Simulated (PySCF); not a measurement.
# C₆H₁₀OSi: runs on many settings

Aim: see how C₆H₁₀OSi (`C=C/C=C\C=C/O[SiH3]`) answers to the choice of functional, basis, grid and SCF options, and what happens with inputs that are wrong on purpose.

Computed with PySCF 2.14.0, with density-fitted response routines of our own, on a single molecule in the gas phase. Atoms count from 0, in the outputs and in this text.

### 1 The molecule as given

18 atoms, charge 0, multiplicity 1; geometry from: GFN2-xTB.

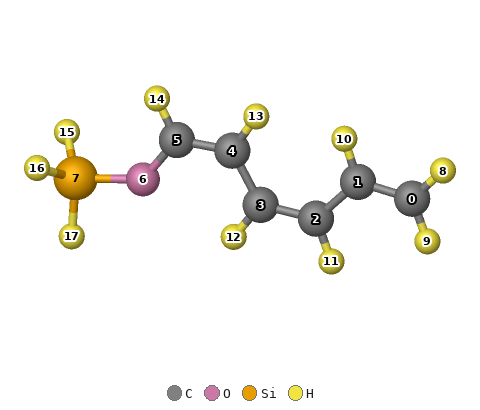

The starting geometry (carbon grey, oxygen pink, silicon amber, hydrogen yellow), atoms numbered.

### 2 NMR shieldings: PBE0/pcSseg-1

The job: settings as JSON, then the geometry in Å.

```
{"job": {"kind": "nmr", "xc": "PBE0", "basis": "pcSseg-1"}, "charge": 0, "multiplicity": 1}
C      3.998821    -0.942964    -0.344146
C      2.783537    -0.488971    -0.041376
C      1.605970    -0.832059    -0.794204
C      0.348986    -0.414931    -0.550582
C     -0.074181     0.456671     0.509112
C     -1.349108     0.829621     0.689205
O     -2.346418     0.417987    -0.110810
Si    -3.947463     0.706026    -0.122404
H      4.867747    -0.676041     0.232227
H      4.162438    -1.601473    -1.181794
H      2.659814     0.168453     0.807935
H      1.773565    -1.493116    -1.635574
H     -0.446133    -0.752973    -1.202133
H      0.659752     0.838304     1.200622
H     -1.628755     1.490528     1.501618
H     -4.205127     2.139598    -0.276529
H     -4.556041     0.249514     1.129079
H     -4.316166    -0.087859    -1.281885
```

Level: GIAO PBE0/pcSseg-1 NMR shielding, non-relativistic, gas phase.

Launch:

```sh
$ OMP_NUM_THREADS=1 python probes_run.py task.json out
```

The driver reads the jobs from task.json and runs them one after another.

Output:

```text
coarse grid: 15432 points
cycle   1  E = -598.6442392530  dE =  1.080e+00  |g| = 6.648e-01  |ddm| = 3.959e+00
cycle   2  E = -598.5650994766  dE =  7.914e-02  |g| = 9.392e-01  |ddm| = 1.520e+00
cycle   3  E = -598.7334477088  dE = -1.683e-01  |g| = 1.017e-01  |ddm| = 1.009e+00
cycle   4  E = -598.7352355574  dE = -1.788e-03  |g| = 3.816e-02  |ddm| = 1.113e-01
cycle   5  E = -598.7355341733  dE = -2.986e-04  |g| = 1.758e-02  |ddm| = 4.773e-02
cycle   6  E = -598.7356094224  dE = -7.525e-05  |g| = 3.864e-03  |ddm| = 1.826e-02
cycle   7  E = -598.7356125977  dE = -3.175e-06  |g| = 1.386e-03  |ddm| = 4.359e-03
final grid: 144104 points
cycle   8  E = -598.7940246013  dE = -3.276e-05  |g| = 9.583e-03  |ddm| = 4.214e-02
cycle   9  E = -598.7940097152  dE =  1.489e-05  |g| = 1.317e-02  |ddm| = 1.791e-02
cycle  10  E = -598.7940435048  dE = -3.379e-05  |g| = 2.031e-03  |ddm| = 1.181e-02
cycle  11  E = -598.7940444069  dE = -9.022e-07  |g| = 2.730e-04  |ddm| = 2.042e-03
cycle  12  E = -598.7940444178  dE = -1.087e-08  |g| = 1.646e-04  |ddm| = 3.620e-04
cycle  13  E = -598.7940444251  dE = -7.273e-09  |g| = 3.251e-05  |ddm| = 1.912e-04
cycle  14  E = -598.7940444253  dE = -2.549e-10  |g| = 1.184e-05  |ddm| = 4.086e-05
converged SCF energy = -598.7940444253

GIAO shielding tensors (ppm)
atom      isotropic    diamagn.    paramagn.     s11        s22        s33       span
  0 C       63.380     250.685    -187.305    -42.204     72.177    160.169    202.373
  1 C       46.975     254.942    -207.968    -72.353     44.635    168.642    240.995
  2 C       52.813     253.357    -200.544    -41.535     56.043    143.931    185.466
  3 C       56.893     255.247    -198.354    -48.993     49.381    170.292    219.285
  4 C       71.924     257.917    -185.994    -35.563     91.270    160.064    195.627
  5 C       39.676     250.290    -210.615    -48.563     61.818    105.772    154.335
  6 O      243.102     402.953    -159.851    132.307    237.094    359.904    227.597
  7 Si     385.120     880.057    -494.937    340.204    352.602    462.555    122.350
  8 H       26.330      27.669      -1.339     23.874     25.339     29.778      5.903
  9 H       26.248      29.839      -3.591     23.370     25.521     29.854      6.483
 10 H       24.650      32.957      -8.306     21.706     22.500     29.744      8.038
 11 H       25.585      33.713      -8.128     23.426     23.966     29.362      5.936
 12 H       24.842      34.006      -9.165     21.388     22.786     30.350      8.962
 13 H       25.677      34.108      -8.431     23.058     24.244     29.728      6.670
 14 H       25.362      31.270      -5.908     21.617     25.742     28.729      7.112
 15 H       26.634      28.264      -1.630     23.585     24.971     31.348      7.763
 16 H       26.636      28.335      -1.699     23.586     24.970     31.352      7.766
 17 H       26.696      29.142      -2.446     22.899     25.805     31.385      8.486
```

It took 76 s on 1 thread of Intel Xeon Platinum 8259CL at 2.50GHz, shared host; peak memory 0.89 GiB.

The references, computed at this level on geometries of the same kind, shield at (ppm): ¹H TMS 31.72, ¹³C TMS 186.9, ²⁹Si TMS 349.2, ¹⁷O H2O 336.1. Their shielding less the atom's gives the shift. The references are single molecules in the gas phase, so shifts against H2O, NH3, PH3, H3PO4 or CFCl3 are not on the usual liquid scales and can be off by tens of ppm. Atoms listed in one row are averaged.

```tsv
atoms	environment	σ (ppm)	δ (ppm)	δ scaled to CDCl3
C5	alkene carbon bearing oxygen	39.7	147.2	141.8
C1	alkene CH	47.0	140.0	134.7
C2	alkene CH	52.8	134.1	129.0
C3	alkene CH	56.9	130.0	125.0
C0	terminal =CH2 carbon	63.4	123.5	118.7
C4	β carbon of an enol-ether or enamine type C=C	71.9	115.0	110.3
H10	hydrogen on an alkene CH	24.65	7.07	6.77
H12	hydrogen on an alkene CH	24.84	6.88	6.59
H14	hydrogen on an alkene carbon bearing oxygen	25.36	6.35	6.10
H11	hydrogen on an alkene CH	25.58	6.13	5.89
H13	hydrogen on a β carbon of an enol-ether or enamine type C=C	25.68	6.04	5.80
H9	hydrogen on a terminal =CH2 carbon	26.25	5.47	5.26
H8	hydrogen on a terminal =CH2 carbon	26.33	5.39	5.18
H15, H16, H17	hydrogen on a silicon bonded to O	26.66	5.06	–
O6	oxygen bonded to C, Si	243.1	93.0	–
Si7	silicon bonded to O, 3 H	385.1	-36.0	–
```

The scaled column applies a straight-line fit of computed shieldings to shifts measured in CDCl3 (root-mean-square error 0.16 ppm for H, 1.9 ppm for C).

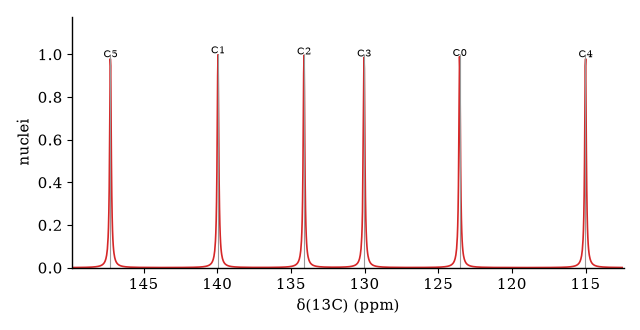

¹³C lines at the computed shifts, without couplings. Lines are broadened to a width of 0.13 ppm (Lorentzian).

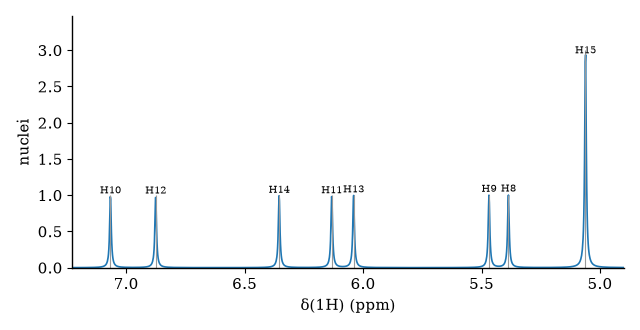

¹H lines at the computed shifts, without couplings. Lines are broadened to a width of 0.01 ppm (Lorentzian).

The run also stored atomic charges by several schemes (e):

```tsv
atoms	Mulliken	IAO	Hirshfeld	ESP fit
C0	-0.13	-0.32	-0.10	-0.54
C1	-0.19	-0.14	-0.05	0.07
C2	-0.11	-0.16	-0.05	-0.29
C3	-0.08	-0.15	-0.05	0.00
C4	-0.24	-0.21	-0.08	-0.31
C5	0.24	0.06	0.03	-0.04
O6	-0.59	-0.58	-0.18	-0.22
Si7	0.70	0.88	0.40	0.58
```

Hirshfeld charges:

C0 -0.10; C1 -0.05; C2 -0.05; C3 -0.05; C4 -0.08; C5 0.03; O6 -0.18; Si7 0.40; H8 0.04; H9 0.04; H10 0.05; H11 0.04; H12 0.04; H13 0.05; H14 0.05; H15 -0.08; H16 -0.08; H17 -0.07

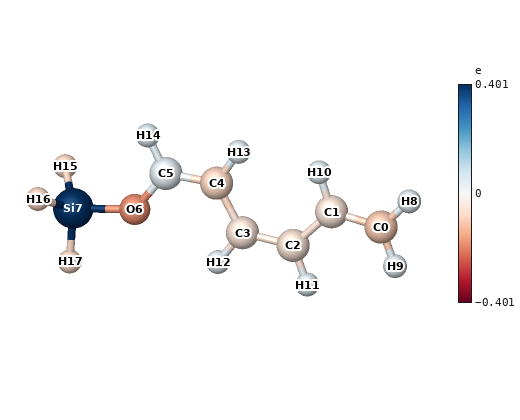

Hirshfeld charges, as colours on the atoms.

Mayer bond orders: C0–C1 1.89, C1–C2 1.12, C2–C3 1.76, C3–C4 1.14, C4–C5 1.79, C5–O6 1.00, O6–Si7 0.91.

### 3 Excited states and response: PBE0/def2-SVPD

The job, as its differences from that of step 2:

```diff
@@ -1,2 +1,2 @@
-{"job": {"kind": "nmr", "xc": "PBE0", "basis": "pcSseg-1"}, "charge": 0, "multiplicity": 1}
+{"job": {"kind": "uv", "xc": "PBE0", "basis": "def2-SVPD", "nstates": 6, "ntriplets": 2}, "charge": 0, "multiplicity": 1}
 C      3.998821    -0.942964    -0.344146
```

Method: TDDFT PBE0/def2-SVPD, vertical, gas phase, core orbitals frozen in the response.

Output:

```text
coarse grid: 15432 points
cycle   1  E = -598.3659982605  dE =  1.013e+00  |g| = 6.303e-01  |ddm| = 1.014e+01
cycle   2  E = -598.2828861365  dE =  8.311e-02  |g| = 9.124e-01  |ddm| = 2.579e+00
cycle   3  E = -598.4510977803  dE = -1.682e-01  |g| = 9.585e-02  |ddm| = 1.602e+00
cycle   4  E = -598.4526876379  dE = -1.590e-03  |g| = 4.118e-02  |ddm| = 2.795e-01
cycle   5  E = -598.4530624322  dE = -3.748e-04  |g| = 1.775e-02  |ddm| = 9.974e-02
cycle   6  E = -598.4531421583  dE = -7.973e-05  |g| = 3.784e-03  |ddm| = 4.224e-02
cycle   7  E = -598.4531453082  dE = -3.150e-06  |g| = 1.430e-03  |ddm| = 1.166e-02
final grid: 144104 points
cycle   8  E = -598.5410678807  dE = -3.634e-05  |g| = 8.814e-03  |ddm| = 2.515e-01
cycle   9  E = -598.5410543262  dE =  1.355e-05  |g| = 1.215e-02  |ddm| = 4.416e-02
cycle  10  E = -598.5410851759  dE = -3.085e-05  |g| = 1.889e-03  |ddm| = 2.120e-02
cycle  11  E = -598.5410860091  dE = -8.332e-07  |g| = 2.525e-04  |ddm| = 4.025e-03
cycle  12  E = -598.5410860183  dE = -9.170e-09  |g| = 1.598e-04  |ddm| = 8.859e-04
cycle  13  E = -598.5410860253  dE = -6.992e-09  |g| = 3.301e-05  |ddm| = 5.065e-04
cycle  14  E = -598.5410860255  dE = -2.890e-10  |g| = 1.200e-05  |ddm| = 1.383e-04
converged SCF energy = -598.5410860255

Static polarisability (au): isotropic 125.519, principal 71.375 89.845 215.336

Singlet excitations
state   eV       nm        f      main configurations
  1   4.4825    276.6   0.99509   H->L 0.97
  2   4.8974    253.2   0.00045   H->L+1 0.98
  3   5.5170    224.7   0.06534   H->L+2 0.62, H-1->L 0.35
  4   5.8847    210.7   0.00172   H->L+3 0.89
  5   5.9160    209.6   0.01247   H->L+4 0.77, H->L+5 0.14
  6   6.1277    202.3   0.00242   H->L+5 0.78

Triplet excitations (Tamm-Dancoff, eV): 2.4181 3.9738
```

Run time: 100 s. Hardware: 1 thread of Intel Xeon Platinum 8259CL at 2.50GHz, shared host; peak memory 1 GiB.

Frontier orbitals and where they lie:

```tsv
orbital	eV	atoms
HOMO−3	-9.42	C2 19 %, C1 17 %, C3 13 %
HOMO−2	-9.13	O6 30 %, Si7 10 %, C5 7 %
HOMO−1	-7.86	C4 19 %, C1 18 %, C0 17 %
HOMO	-5.85	C2 17 %, C5 16 %, C3 14 %
LUMO	-1.19	C0 18 %, C3 16 %, C5 16 %
LUMO+1	-0.07	Si7 41 %, H16 12 %, H15 12 %
LUMO+2	0.66	C1 18 %, C0 14 %, C4 13 %
```

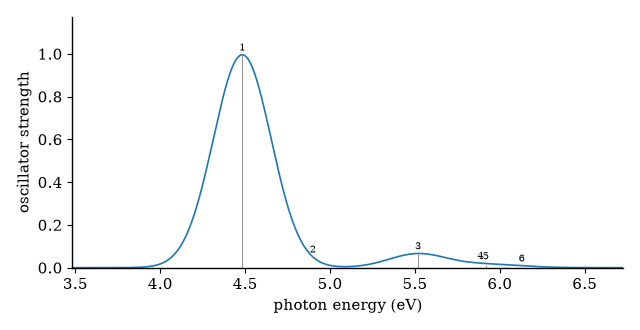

Absorption spectrum from the 6 singlet states computed; above the last one it falls off for lack of states. Lines are broadened to a width of 0.40 eV (Gaussian).

Ground-state properties from the same run:

```tsv
property	computed
dipole moment (D)	1.59
polarisability (Å³)	18.60
HOMO–LUMO gap (eV)	4.66
−ε(HOMO) (eV)	5.85
```

(Continued in part 2 of 3.)
